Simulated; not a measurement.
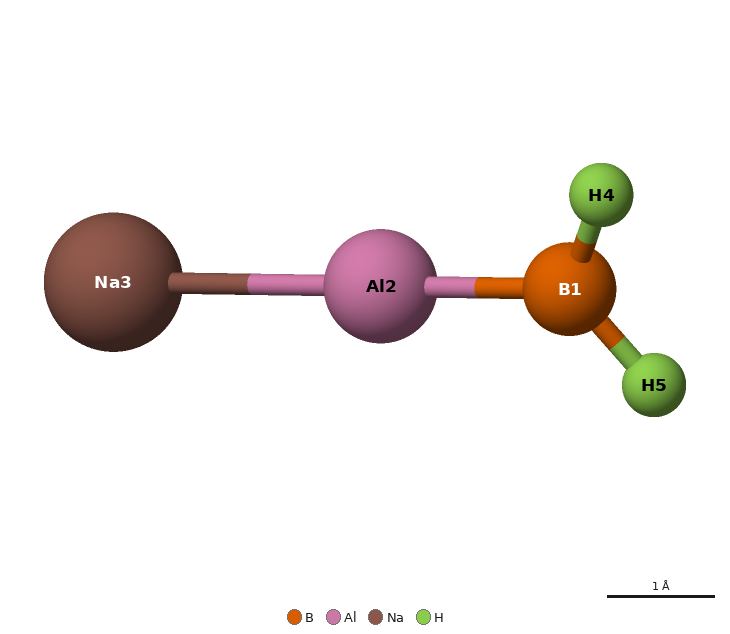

Atoms carry their numbers in the input. State: neutral, doublet. Computed geometry: PBE0-D4/def2-TZVP optimisation. No frequency run is at hand to confirm it as a minimum.

List the bonds and their lengths.

```json
{"bond": "B1–Al2", "length (Å)": "2.032"}
{"bond": "B1–H4", "length (Å)": "1.205"}
{"bond": "B1–H5", "length (Å)": "1.205"}
{"bond": "Al2–Na3", "length (Å)": "2.877"}
```

Cost: the PBE0-D4/def2-TZVP relaxation behind this (5 atoms in its input) took 17 s (wall time) on 2 threads of Intel Xeon 6975P-C. The host was shared, and the program was a development build.
